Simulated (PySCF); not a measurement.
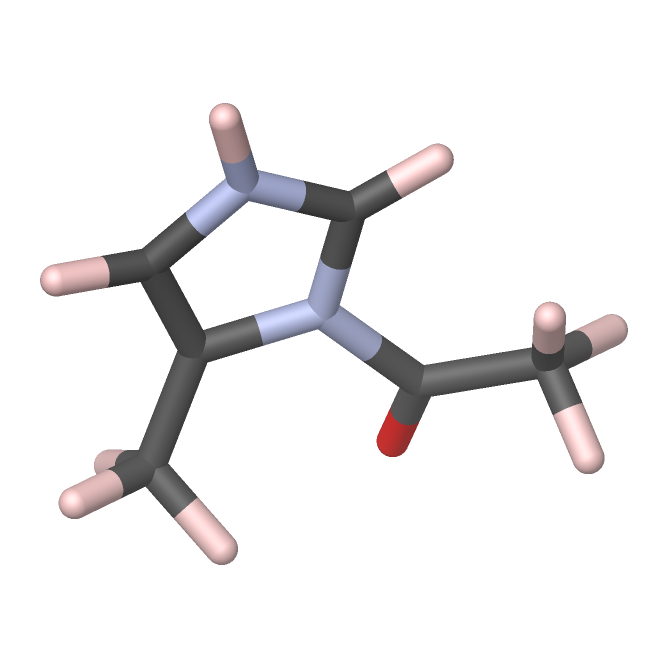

Rendered structure (stick style). Colours: carbon dark grey, oxygen red, nitrogen light blue, hydrogen pink.

The species has charge +1 and is a spin singlet. Geometry: a frame of a GFN2-xTB molecular-dynamics simulation, not a minimum.

Identify the structure.

It has 18 atoms: 6 carbon, 9 hydrogen, 2 nitrogen and 1 oxygen (C6H9N2O(+)). Its SMILES string is `CC(=O)n1c[nH+]cc1C`. Independent rings (smallest set): 1 of 5 members, 1 of them aromatic. Coordination: 2 C tetrahedral; 4 C trigonal planar; 2 N trigonal planar.

Time and hardware: the PBE0/pcSseg-1 NMR shielding run behind this (18 atoms in its input) took 94 s of wall time on one thread (processor not recorded).
